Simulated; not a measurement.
# Sr2BiC3: a trial structure relaxed, part 2 of 2

Aim: relax Sr2BiC3 from this start, ScCo3B2 type (P6/mmm, No. 191), and see where it ends.

DFT PBE, scalar-relativistic, plane waves, PAW. Earlier steps stand in the parts before.

## 4. Relaxing cell and atoms

input.yaml

```yaml
crystal:
  lattice:
    - [5.8835600245, 0.0, 0.0]
    - [-2.9417800123, 5.0953124459, 0.0]
    - [0.0, 0.0, 4.2405527766]
  atoms:
    - { symbol: Sr, position: [0.3333333333, 0.6666666667, 0.0] }
    - { symbol: Sr, position: [0.6666666667, 0.3333333333, 0.0] }
    - { symbol: Bi, position: [0.0, 0.0, 0.0] }
    - { symbol: C, position: [0.5, 0.0, 0.5] }
    - { symbol: C, position: [0.5, 0.5, 0.5] }
    - { symbol: C, position: [0.0, 0.5, 0.5] }
basis:
  ecutwfc: 420
kpoints:
  mp_grid: { grid: [6, 6, 10] }
hamiltonian:
  xc: pbe
scf:
  occupations: { method: gaussian, width: 0.1 }
output:
  forces: true
  stress: true
  eigenvalues: true
relax:
  adjacent_minimum: "off"
  f_tol: 0.01
  max_steps: 80
  cell: { stress_tol: 0.05 }
```

Started as:

```sh
$ dft run input.yaml --threads 1 --pin off --max-ram 2560MiB --backend cpu --events-out ev --progress --plain --runs-dir out
```

The program printed:

```text
Warning: RAYON_NUM_THREADS=1 ignored (pool sized by the plan → 1); use --threads N
Engine: dft, aarch64-unknown-linux-gnu
Pseudopotentials: kind: paw
Pseudopotential: Sr, paw, valence charge 10, recommended cutoff 420 eV (normal), Sr.paw
Pseudopotential: Bi, paw, valence charge 15, recommended cutoff 420 eV (normal), Bi.paw
Pseudopotential: C, paw, valence charge 4, recommended cutoff 420 eV (normal), C.paw
Functional definition: PBE
  parameter kappa = 0.804
  parameter beta = 0.06672455060314922
  exchange = pbe_x(kappa = kappa, mu = beta*pi^2/3)
  correlation = pbe_c(beta = beta)
Crystal: 6 atoms, lattice volume = 127.126 Å³
Basis set: ecut = 420 eV, 2451 PW (Γ), exchange–correlation on 80×80×60 points (8 copies of the dense FFT grid, shifted against one another)
Bands: 30, of which v1, the nominal top of the filled ones, is band 24 counted from 1 (23 counted from 0)
Symmetry: 24 space group operations
Space group: P6/mmm (ITA 191), of the structure as read, at distance tolerance 5.0e-5 Å
k-points: 42 of 360
Non-local potential: Sr, projectors of the file, l = 0: 3, l = 1: 2, l = 2: 2
Non-local potential: Bi, projectors of the file, l = 0: 2, l = 1: 2, l = 2: 2, l = 3: 2
Non-local potential: C, projectors of the file, l = 0: 2, l = 1: 2, l = 2: 1
PAW form: soft (Blöchl's): semilocal exchange-correlation on the pseudo side does not see the compensation charge
PAW one-centre angular grid: Sr, 110 points (default); XC on 64 Gauss nodes
PAW one-centre angular grid: Bi, 590 points (default); XC on 64 Gauss nodes
PAW one-centre angular grid: C, 110 points (default); XC on 64 Gauss nodes
Initial density: superposition of atomic densities (neutral atoms: chi_scale 0, normalization atom), corrected by the library's trained network
Initial wavefunctions: pseudopotential atomic-orbital guess
Functional: x = pbe(κ = 0.804, μ = 0.2195149727645171), c = pbe(β = 0.06672455060314922)
SCF iter   1: F=—  HF=-20225.679565 eV  |F-HF|=—  |Δ(HF+E_count)|=         —  Δρ=3.20e-3  dr2=1.46e-2  ethr=1.77e-3  ⟨swp⟩=10.1  Hψ=7175  notcnv=0
preconditioner: auto → Kerker (q_TF=auto, 2.311 Å⁻¹)  [metal: Δε(μ)=0.009 eV  Ē_g=9.999 eV  σ=0.100 eV  W_gap=0.05  n_scr=26 (ndim 8)  ℏωp=18.9 eV  f_vac=0.000  D(μ)=7.91/eV (n_scr^D=82)]
SCF iter   2: F=—  HF=-20225.681553 eV  |F-HF|=—  |Δ(HF+E_count)|=   1.99e-3  Δρ=1.54e-3  dr2=4.11e-3  ethr=3.11e-5  ⟨swp⟩=2.5  Hψ=2331  notcnv=0  defer=1
SCF iter   3: F=—  HF=-20225.681946 eV  |F-HF|=—  |Δ(HF+E_count)|=   3.93e-4  Δρ=3.72e-4  dr2=3.17e-4  ethr=8.73e-6  ⟨swp⟩=2.6  Hψ=1869  notcnv=0  defer=1
SCF iter   4: F=—  HF=-20225.681962 eV  |F-HF|=—  |Δ(HF+E_count)|=   1.55e-5  Δρ=1.02e-4  dr2=2.41e-5  ethr=6.74e-7  ⟨swp⟩=2.0  Hψ=1643  notcnv=0  defer=1
SCF iter   5: F=—  HF=-20225.681937 eV  |F-HF|=—  |Δ(HF+E_count)|=   2.47e-5  Δρ=4.04e-5  dr2=2.57e-6  ethr=5.13e-8  ⟨swp⟩=2.0  Hψ=1683  notcnv=0  defer=1
SCF iter   6: F=—  HF=-20225.681938 eV  |F-HF|=—  |Δ(HF+E_count)|=   8.14e-7  Δρ=1.14e-5  dr2=2.22e-7  ethr=5.47e-9  ⟨swp⟩=2.0  Hψ=2126  notcnv=0  defer=1
SCF iter   7: F=-20225.681938 eV  HF=-20225.681938 eV  |F-HF|=9.20e-10  |Δ(HF+E_count)|=   6.11e-8  Δρ=4.27e-6  dr2=3.49e-8  ethr=2.13e-10  ⟨swp⟩=9.7  Hψ=6031  notcnv=0
SCF 1 converged in 7 iterations: F = -20225.681938 eV  dr2 = 3.49e-8
relax step   1: F+E_penalty+E_count = -20225.68193785 eV  Δ(F+E_penalty+E_count) = +0.000e0 eV  max|allowed force component| = 1.449e-16 eV/Å  Δτ_max = 0.0000 Å  P = -0.056 GPa  Ω = 127.126 Å³  (7 SCF iters, dr2 threshold 1.00e-7 eV, accepted)
Crystal: 6 atoms, lattice volume = 127.271 Å³
Basis set: ecut = 420 eV, 2461 PW (Γ), exchange–correlation on 80×80×60 points (8 copies of the dense FFT grid, shifted against one another)
Initial density: handed on by an earlier stage of this run
Initial wavefunctions: those handed on with the density
iter 1 solved again at ethr=2.98e-4 eV; its pass at ethr=3.10e-3 eV (dr2=1.40e-1 eV) is discarded
SCF iter   1: F=—  HF=-20225.713570 eV  |F-HF|=—  |Δ(HF+E_count)|=         —  Δρ=5.92e-3  dr2=1.42e-1  ethr=2.98e-4  ⟨swp⟩=1.0  Hψ=7393  notcnv=0
preconditioner: auto → Kerker (q_TF=auto, 2.311 Å⁻¹)  [metal: Δε(μ)=0.022 eV  Ē_g=9.915 eV  σ=0.100 eV  W_gap=0.12  n_scr=26 (ndim 8)  ℏωp=18.9 eV  f_vac=0.000  D(μ)=8.25/eV (n_scr^D=82)]
SCF iter   2: F=—  HF=-20225.701785 eV  |F-HF|=—  |Δ(HF+E_count)|=   1.18e-2  Δρ=2.99e-3  dr2=3.91e-2  ethr=2.98e-4  ⟨swp⟩=1.0  Hψ=1260  notcnv=0
SCF iter   3: F=—  HF=-20225.696737 eV  |F-HF|=—  |Δ(HF+E_count)|=   5.05e-3  Δρ=3.77e-4  dr2=3.38e-4  ethr=8.32e-5  ⟨swp⟩=1.0  Hψ=1263  notcnv=0
SCF iter   4: F=—  HF=-20225.696766 eV  |F-HF|=—  |Δ(HF+E_count)|=   2.90e-5  Δρ=1.16e-4  dr2=1.99e-5  ethr=7.19e-7  ⟨swp⟩=3.0  Hψ=2504  notcnv=0
SCF iter   5: F=—  HF=-20225.696769 eV  |F-HF|=—  |Δ(HF+E_count)|=   3.45e-6  Δρ=2.58e-5  dr2=1.19e-6  ethr=4.22e-8  ⟨swp⟩=2.4  Hψ=1949  notcnv=0
SCF iter   6: F=-20225.696769 eV  HF=-20225.696769 eV  |F-HF|=1.04e-8  |Δ(HF+E_count)|=   2.51e-7  Δρ=6.41e-6  dr2=6.82e-8  ethr=1.28e-9  ⟨swp⟩=7.0  Hψ=5822  notcnv=0
SCF 2 converged in 6 iterations: F = -20225.696769 eV  dr2 = 6.82e-8
relax step   2: F+E_penalty+E_count = -20225.69676950 eV  Δ(F+E_penalty+E_count) = -1.483e-2 eV  max|allowed force component| = 4.009e-17 eV/Å  Δτ_max = 0.0000 Å  P = +0.655 GPa  Ω = 127.271 Å³  energy of the carried Pulay correction = +6.186e-4 eV  (6 SCF iters, dr2 threshold 6.00e-7 eV, accepted)
Crystal: 6 atoms, lattice volume = 128.549 Å³
Basis set: ecut = 420 eV, 2497 PW (Γ), exchange–correlation on 80×80×60 points (8 copies of the dense FFT grid, shifted against one another)
iter 1 solved again at ethr=5.91e-5 eV; its pass at ethr=3.10e-3 eV (dr2=2.78e-2 eV) is discarded
SCF iter   1: F=—  HF=-20225.705206 eV  |F-HF|=—  |Δ(HF+E_count)|=         —  Δρ=2.41e-3  dr2=2.81e-2  ethr=5.91e-5  ⟨swp⟩=1.0  Hψ=6714  notcnv=0
preconditioner: auto → Kerker (q_TF=auto, 2.307 Å⁻¹)  [metal: Δε(μ)=0.000 eV  Ē_g=9.902 eV  σ=0.100 eV  W_gap=0.00  n_scr=26 (ndim 8)  ℏωp=18.8 eV  f_vac=0.000  D(μ)=8.79/eV (n_scr^D=82)]
SCF iter   2: F=—  HF=-20225.702753 eV  |F-HF|=—  |Δ(HF+E_count)|=   2.45e-3  Δρ=1.21e-3  dr2=8.12e-3  ethr=5.91e-5  ⟨swp⟩=1.0  Hψ=1260  notcnv=0
SCF iter   3: F=—  HF=-20225.701624 eV  |F-HF|=—  |Δ(HF+E_count)|=   1.13e-3  Δρ=2.06e-4  dr2=1.29e-4  ethr=1.73e-5  ⟨swp⟩=1.2  Hψ=1269  notcnv=0
SCF iter   4: F=—  HF=-20225.701584 eV  |F-HF|=—  |Δ(HF+E_count)|=   4.06e-5  Δρ=6.08e-5  dr2=7.86e-6  ethr=2.74e-7  ⟨swp⟩=2.2  Hψ=1670  notcnv=0
SCF iter   5: F=—  HF=-20225.701584 eV  |F-HF|=—  |Δ(HF+E_count)|=   3.67e-7  Δρ=1.58e-5  dr2=7.40e-7  ethr=1.67e-8  ⟨swp⟩=2.5  Hψ=1929  notcnv=0
SCF iter   6: F=-20225.701584 eV  HF=-20225.701584 eV  |F-HF|=1.22e-9  |Δ(HF+E_count)|=   3.73e-8  Δρ=4.72e-6  dr2=5.15e-8  ethr=1.28e-9  ⟨swp⟩=6.1  Hψ=5273  notcnv=0
SCF 3 converged in 6 iterations: F = -20225.701584 eV  dr2 = 5.15e-8
relax step   3: F+E_penalty+E_count = -20225.70158416 eV  Δ(F+E_penalty+E_count) = -4.815e-3 eV  max|allowed force component| = 5.551e-17 eV/Å  Δτ_max = 0.0000 Å  P = -0.038 GPa  Ω = 128.549 Å³  energy of the carried Pulay correction = -5.059e-4 eV  (6 SCF iters, dr2 threshold 6.00e-7 eV, accepted)
Crystal: 6 atoms, lattice volume = 128.392 Å³
iter 1 solved again at ethr=8.52e-8 eV; its pass at ethr=3.10e-3 eV (dr2=4.01e-5 eV) is discarded
SCF iter   1: F=—  HF=-20225.701752 eV  |F-HF|=—  |Δ(HF+E_count)|=         —  Δρ=1.35e-4  dr2=4.08e-5  ethr=8.52e-8  ⟨swp⟩=3.0  Hψ=7483  notcnv=0
preconditioner: auto → Kerker (q_TF=auto, 2.308 Å⁻¹)  [metal: Δε(μ)=0.003 eV  Ē_g=9.919 eV  σ=0.100 eV  W_gap=0.02  n_scr=26 (ndim 8)  ℏωp=18.8 eV  f_vac=0.000  D(μ)=8.35/eV (n_scr^D=82)]
SCF iter   2: F=—  HF=-20225.701726 eV  |F-HF|=—  |Δ(HF+E_count)|=   2.59e-5  Δρ=7.52e-5  dr2=1.37e-5  ethr=8.52e-8  ⟨swp⟩=1.0  Hψ=1260  notcnv=0
SCF iter   3: F=—  HF=-20225.701749 eV  |F-HF|=—  |Δ(HF+E_count)|=   2.28e-5  Δρ=1.38e-5  dr2=5.92e-7  ethr=2.91e-8  ⟨swp⟩=2.0  Hψ=1487  notcnv=0
SCF iter   4: F=—  HF=-20225.701734 eV  |F-HF|=—  |Δ(HF+E_count)|=   1.48e-5  Δρ=5.49e-6  dr2=8.13e-8  ethr=1.26e-9  ⟨swp⟩=2.0  Hψ=1692  notcnv=0
iter 5 did not close the SCF: its close was put off for the readings that it lacked (scf_convergence_deferred on its scf_iter line)
SCF iter   5: F=-20225.701734 eV  HF=-20225.701734 eV  |F-HF|=8.84e-10  |Δ(HF+E_count)|=   7.68e-9  Δρ=1.34e-6  dr2=3.54e-9  ethr=1.73e-10  ⟨swp⟩=2.0  Hψ=2063  notcnv=0
SCF iter   6: F=-20225.701734 eV  HF=-20225.701734 eV  |F-HF|=6.55e-11  |Δ(HF+E_count)|=   2.02e-9  Δρ=4.49e-7  dr2=3.88e-10  ethr=7.53e-12  ⟨swp⟩=2.6  Hψ=4193  notcnv=0
SCF 4 converged in 6 iterations: F = -20225.701734 eV  dr2 = 3.88e-10
relax step   4: F+E_penalty+E_count = -20225.70173419 eV  Δ(F+E_penalty+E_count) = -1.500e-4 eV  max|allowed force component| = 7.093e-17 eV/Å  Δτ_max = 0.0000 Å  P = -0.006 GPa  Ω = 128.392 Å³  energy of the carried Pulay correction = -4.172e-4 eV  (6 SCF iters, dr2 threshold 1.14e-8 eV, accepted)
Initial wavefunctions: pseudopotential atomic-orbital guess (no wavefunctions were taken with the density)
iter 1 solved again at ethr=1.86e-7 eV; its pass at ethr=3.10e-3 eV (dr2=8.72e-5 eV) is discarded
SCF iter   1: F=—  HF=-20225.702432 eV  |F-HF|=—  |Δ(HF+E_count)|=         —  Δρ=9.86e-5  dr2=6.28e-7  ethr=1.86e-7  ⟨swp⟩=3.9  Hψ=10962  notcnv=0
preconditioner: auto → Kerker (q_TF=auto, 2.308 Å⁻¹)  [metal: Δε(μ)=0.003 eV  Ē_g=9.918 eV  σ=0.100 eV  W_gap=0.02  n_scr=26 (ndim 8)  ℏωp=18.8 eV  f_vac=0.000  D(μ)=8.36/eV (n_scr^D=82)]
SCF iter   2: F=—  HF=-20225.702477 eV  |F-HF|=—  |Δ(HF+E_count)|=   4.52e-5  Δρ=5.08e-5  dr2=1.82e-7  ethr=1.34e-9  ⟨swp⟩=2.4  Hψ=2239  notcnv=0
SCF iter   3: F=—  HF=-20225.702499 eV  |F-HF|=—  |Δ(HF+E_count)|=   2.17e-5  Δρ=1.68e-6  dr2=1.28e-9  ethr=3.86e-10  ⟨swp⟩=2.0  Hψ=1973  notcnv=0
SCF iter   4: F=—  HF=-20225.702499 eV  |F-HF|=—  |Δ(HF+E_count)|=   7.50e-9  Δρ=3.74e-7  dr2=1.77e-10  ethr=2.73e-12  ⟨swp⟩=2.1  Hψ=2210  notcnv=0
iter 5 did not close the SCF: its close was put off for the readings that it lacked (scf_convergence_deferred on its scf_iter line)
SCF iter   5: F=-20225.702499 eV  HF=-20225.702499 eV  |F-HF|=7.28e-12  |Δ(HF+E_count)|=  9.46e-11  Δρ=9.61e-8  dr2=1.47e-11  ethr=1.00e-12  ⟨swp⟩=1.0  Hψ=1262  notcnv=0
SCF iter   6: F=-20225.702499 eV  HF=-20225.702499 eV  |F-HF|=3.64e-12  |Δ(HF+E_count)|=    0.00e0  Δρ=2.82e-8  dr2=1.17e-12  ethr=1.00e-12  ⟨swp⟩=3.4  Hψ=4666  notcnv=0
SCF 5 converged in 6 iterations: F = -20225.702499 eV  dr2 = 1.17e-12
relax step   5: F+E_penalty+E_count = -20225.70249898 eV  Δ(F+E_penalty+E_count) = -7.648e-4 eV  max|allowed force component| = 1.449e-16 eV/Å  Δτ_max = 0.0000 Å  P = -0.002 GPa  Ω = 128.392 Å³  stress off target by 3.22e-2 GPa  SCF on the basis re-selected at this cell (its energy is not comparable with the rows above)  (6 SCF iters)
basis re-selected at this cell: Δ(F+E_penalty+E_count) = -7.648e-4 eV, ΔP = +0.003 GPa vs the last step (what re-selecting the basis moved, of the pressure what is left beyond the Pulay correction that the steps carried, after the strain that the cell walked since its last selection, with what the two solves' SCF thresholds leave and, on support functions, any second-order correction that the steps lacked; it is no measure of the basis error at this ecutwfc). This SCF's stress stands 3.22e-2 GPa from its target on what of the cell is left free (relax.cell.stress_tol is 5.00e-2 GPa) and its largest allowed force component is 1.45e-16 eV/Å (relax.f_tol is 1.00e-2 eV/Å): within both
SCF converged after 6 iterations
Free energy (F): -20225.702499 eV
Harris-Foulkes:  -20225.702499 eV  (|F-HF|=3.64e-12)
Internal energy: -20225.660706 eV  (E = F + TS)
E sigma→0 (E₀):  -20225.681603 eV
Entropy (-TS):   -0.041793 eV (-6.965 meV/atom)
Fermi energy:    7.455363 eV
--- Per-component energies (eV) ---
  E_band       = -277.127307
  E_kinetic    = 1029.493075
  E_local      = -3000.627235  (includes V_loc(G=0)·N_el)
  E_nonlocal   = 1048.565441
  E_hartree    = 830.985280
  E_xc         = -633.457699
  E_vxc        = -635.292013  (∫ρ·V_xc dr)
  E_paw        = -16345.367552  (= ΣΔE_a)
  E_vpaw       = -381.236745  (= ΣTr[D̂ρ^β])
  E_aug_tail   = -0.000418  (compensation charges beyond the density's cutoff)
  E_ewald      = -3155.251598
  E_smearing   = -0.041793  (= −TS)
  E_closure    = 0.000000  (closes the sum)
  Σ components = -20225.702499   (vs F -20225.702499, Δ=0.00e0)
--- Forces (eV/Å), atoms counted from 1 ---
  atom   1  Sr     0.00000000    -0.00000000     0.00000000
  atom   2  Sr    -0.00000000     0.00000000     0.00000000
  atom   3  Bi     0.00000000     0.00000000     0.00000000
  atom   4  C      0.00000000     0.00000000     0.00000000
  atom   5  C      0.00000000     0.00000000     0.00000000
  atom   6  C      0.00000000    -0.00000000     0.00000000
  max |Σ_I F_I| component: 1.85e-17 eV/Å
--- Stress (GPa, compression-positive) ---
        0.012362       0.000000       0.000000
        0.000000       0.012362       0.000000
        0.000000       0.000000      -0.032156
  P = ⅓ Tr σ = -0.0025 GPa (-0.025 kbar)
--- Band table (eV; the first three rows and the last of 42) ---
  k-point 0: bands = ["-25.8143", "-25.6976", "-15.2405", "-15.1790", "-15.1790", "-15.1380", "-15.1380", "-8.3819", "-8.3819", "-7.8706", "-7.7862", "-7.7862", "-7.6381", "-3.3603", "-1.4019", "0.1075", "0.1075", "4.6960", "4.9483", "4.9483", "6.8404", "6.8404", "7.2757", "8.6484", "8.6484", "9.3990", "9.9556", "10.2013", "10.2013", "10.7417"]
  k-point 1: bands = ["-25.8132", "-25.6967", "-15.2385", "-15.1796", "-15.1796", "-15.1379", "-15.1379", "-8.3740", "-8.3740", "-7.9202", "-7.7831", "-7.7831", "-7.6633", "-3.2926", "-1.3428", "0.0536", "0.0536", "4.8223", "5.0052", "5.0052", "6.9076", "6.9076", "7.0698", "8.4588", "8.4588", "9.4125", "9.5137", "10.1292", "10.1292", "10.9385"]
  k-point 2: bands = ["-25.8104", "-25.6942", "-15.2334", "-15.1810", "-15.1810", "-15.1378", "-15.1378", "-8.3532", "-8.3532", "-8.0441", "-7.7750", "-7.7750", "-7.7284", "-3.1175", "-1.1889", "-0.0834", "-0.0834", "5.1680", "5.1720", "5.1720", "6.6261", "7.0788", "7.0788", "8.0013", "8.0013", "8.6259", "9.4473", "9.9457", "9.9457", "11.3942"]
  k-point 41: bands = ["-25.7456", "-25.7456", "-15.2219", "-15.1849", "-15.1849", "-15.1346", "-15.1346", "-8.4271", "-8.1170", "-8.1170", "-8.0381", "-8.0381", "-7.6570", "-2.4545", "-0.6001", "-0.6001", "-0.5388", "5.1437", "5.6327", "5.6327", "6.7661", "6.7661", "7.4402", "8.2612", "8.2612", "8.3511", "8.5027", "8.5027", "9.1582", "12.3936"]
--- Relaxed structure (4 steps of the walk, 4 accepted, 1 SCFs on fresh bases) ---
  F+E_penalty+E_count = -20225.70249898 eV   max|allowed force component| = 1.449e-16 eV/Å   (the final SCF, on the basis selected at the relaxed cell)
  cell:  # Å, volume = 128.3921 Å³
    - [5.968074733744655, 2.928191215444674e-11, -7.511873381759576e-34]
    - [-2.9840373668976867, 5.168504331092279, 8.960315233824865e-34]
    - [-8.662645172375967e-34, 4.3313225861879835e-34, 4.162356744206384]
  atoms:
    - { symbol: Sr, position: [0.33333333333333337, 0.6666666666666667, -2.1382117680737565e-50] }
    - { symbol: Sr, position: [0.6666666666666667, 0.3333333333333333, -1.0691058840368783e-50] }
    - { symbol: Bi, position: [-1.0287737310528027e-34, 1.843968517282189e-35, 4.118046071574423e-84] }
    - { symbol: C, position: [0.5, 4.038967415720363e-28, 0.49999999999999994] }
    - { symbol: C, position: [0.5000000000000001, 0.49999999999999994, 0.49999999999999994] }
    - { symbol: C, position: [-5.551115123125783e-17, 0.49999999999999994, 0.49999999999999994] }
```

Wall time 53 s (1 thread of Arm Neoverse V2, shared host); peak memory 0.45 GiB.

Relaxation path:

| step | energy from step 1 (eV/cell) | largest force component (eV/Å) | pressure (GPa) | volume (Å³) |
| --- | --- | --- | --- | --- |
| 1 | 0.0000 | 0.0000 | -0.06 | 127.13 |
| 2 | -0.0148 | 0.0000 | 0.66 | 127.27 |
| 3 | -0.0196 | 0.0000 | -0.04 | 128.55 |
| 4 | -0.0198 | 0.0000 | -0.01 | 128.39 |
| 5 | -0.0206 | 0.0000 | 0.00 | 128.39 |

Step 1 is the start. Step 5 repeats the geometry before it on a plane-wave basis chosen anew for that cell, so its energy need not be comparable with the rows above.

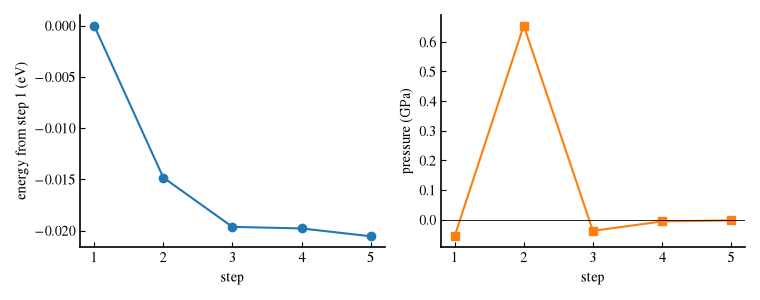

Energy and pressure along the relaxation.

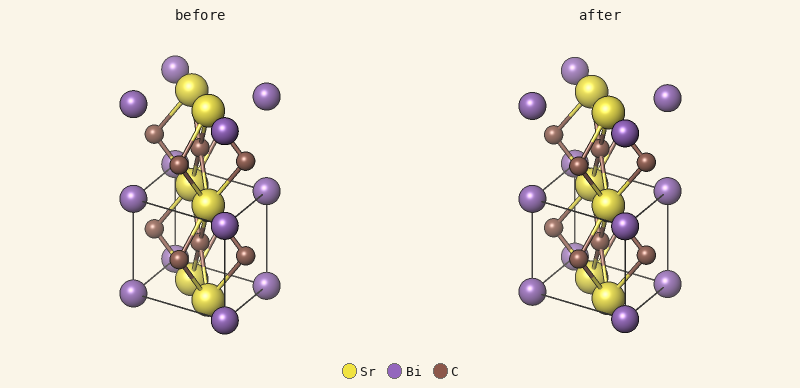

The structure before (left) and after (right) the relaxation, drawn at the same scale.

|  | before | after | change |
| --- | --- | --- | --- |
| a (Å) | 5.884 | 5.968 | +1.4 % |
| b (Å) | 5.884 | 5.968 | +1.4 % |
| c (Å) | 4.241 | 4.162 | -1.8 % |
| volume (Å³/atom) | 21.19 | 21.40 | +1.0 % |
| shortest distance (Å) | 2.717 | 2.702 | -0.5 % |
| space group (0.01 Å) | P6/mmm | P6/mmm | same |

Forces and stress were held to the start's 24 operations: a distortion of lower symmetry was not tested.

## 5. Changed: f_tol 0.005, max_displacement 0.05, accuracy low

input.yaml, as its differences from that of step 4:

```diff
@@ -22,8 +22,10 @@
   forces: true
+  eigenvalues: true
   stress: true
-  eigenvalues: true
 relax:
   adjacent_minimum: "off"
-  f_tol: 0.01
+  f_tol: 0.005
   max_steps: 80
   cell: { stress_tol: 0.05 }
+  max_displacement: 0.05
+accuracy: low
```

Started as:

```sh
$ dft run input.yaml --threads 1 --pin off --max-ram 2560MiB --backend cpu --events-out ev --progress --plain --runs-dir out
```

The program printed, shortened:

```text
Warning: RAYON_NUM_THREADS=1 ignored (pool sized by the plan → 1); use --threads N
[...]
[... 5 set-up lines as earlier in the session ...]
[...]
Crystal: 6 atoms, lattice volume = 127.126 Å³
Basis set: ecut = 420 eV, 2451 PW (Γ), exchange–correlation on 80×80×60 points (8 copies of the dense FFT grid, shifted against one another)
Bands: 30, of which v1, the nominal top of the filled ones, is band 24 counted from 1 (23 counted from 0)
[... 2 set-up lines as earlier in the session ...]
k-points: 42 of 360
[...]
--- Band table (eV; the first three rows and the last of 42) ---
[...]
--- Relaxed structure (4 steps of the walk, 4 accepted, 1 SCFs on fresh bases) ---
  F+E_penalty+E_count = -20225.70249898 eV   max|allowed force component| = 1.449e-16 eV/Å   (the final SCF, on the basis selected at the relaxed cell)
  cell:  # Å, volume = 128.3921 Å³
    - [5.968074733744655, 2.928191215444674e-11, -7.511873381759576e-34]
    - [-2.9840373668976867, 5.168504331092279, 8.960315233824865e-34]
    - [-8.662645172375967e-34, 4.3313225861879835e-34, 4.162356744206384]
  atoms:
    - { symbol: Sr, position: [0.33333333333333337, 0.6666666666666667, -2.1382117680737565e-50] }
    - { symbol: Sr, position: [0.6666666666666667, 0.3333333333333333, -1.0691058840368783e-50] }
    - { symbol: Bi, position: [-1.0287737310528027e-34, 1.843968517282189e-35, 4.118046071574423e-84] }
    - { symbol: C, position: [0.5, 4.038967415720363e-28, 0.49999999999999994] }
    - { symbol: C, position: [0.5000000000000001, 0.49999999999999994, 0.49999999999999994] }
    - { symbol: C, position: [-5.551115123125783e-17, 0.49999999999999994, 0.49999999999999994] }
```

Run time: 53 s. Hardware: 1 thread of Arm Neoverse V2, shared host; peak memory 0.44 GiB.

| run | ending | energy change | pressure (GPa) | gap (eV) | force (eV/Å) | cycles | time |
| --- | --- | --- | --- | --- | --- | --- | --- |
| step 4 | converged | 0 | 0.0 | 0.00 | 0.00 | - | 53 s |
| variant | converged | 0.0 meV/atom | 0.0 | 0.00 | 0.00 | - | 53 s |

Energy and cycle count are those of the reference, so the change (convergence setting and walk settings) left the result and the number of cycles as they were.

## 6. Results

The summary covers parts 1 to 2. Changes of volume or cell count from the first structure of part 1.

Formation energies count from the elements, computed with the same settings in runs not shown here.

| quantity | value |
| --- | --- |
| cell | a = 5.968 Å, b = 5.968 Å, c = 4.162 Å, α = 90.00°, β = 90.00°, γ = 120.00° |
| space group | P6/mmm (No. 191) |
| volume | 21.40 Å³/atom |
| gap on the mesh | none (metal) |
| formation energy from the elements | +2.024 eV/atom |

**Reading.** The space group stayed P6/mmm, and from the first guess the volume went from 19.42 to 21.40 Å³/atom. The formation energy of +2.02 eV/atom is positive, so the elements lie lower than this structure; another structure of the compound can lie lower. The runs treat Bi without spin-orbit coupling.
